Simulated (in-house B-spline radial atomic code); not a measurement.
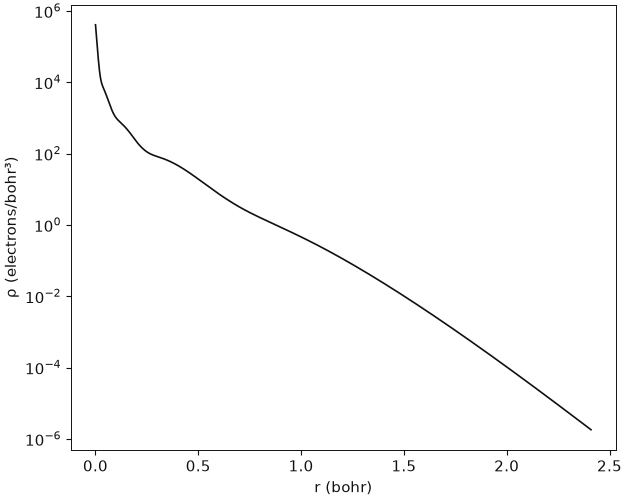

The polonium ion Po²⁰⁺; electrons: [Kr] 4d10 4f14 5s2 5p2 (high spin). Computed with an in-house B-spline radial code: non-relativistic TPSSh, spin-polarised, spherical density, exact exchange averaged over the configuration, point nucleus, basis-set limit.

The plot shows the electron density ρ(r) on a logarithmic scale.

Describe it and give its main numbers.

Answer. The density falls from 410000 electrons/bohr³ at the inner end (r = 0.00024 bohr) to 0.001 at r = 1.76 bohr, a common measure of the size of an atom or ion. At the nucleus d ln ρ/dr is −170 per bohr, near the cusp value −2Z = −168. The steps in the slope mark the shells; the radial density has its minima at 0.023, 0.094 and 0.26 bohr.

Run time: the calculation behind this took 0.91 s of wall time on one thread (processor not recorded).
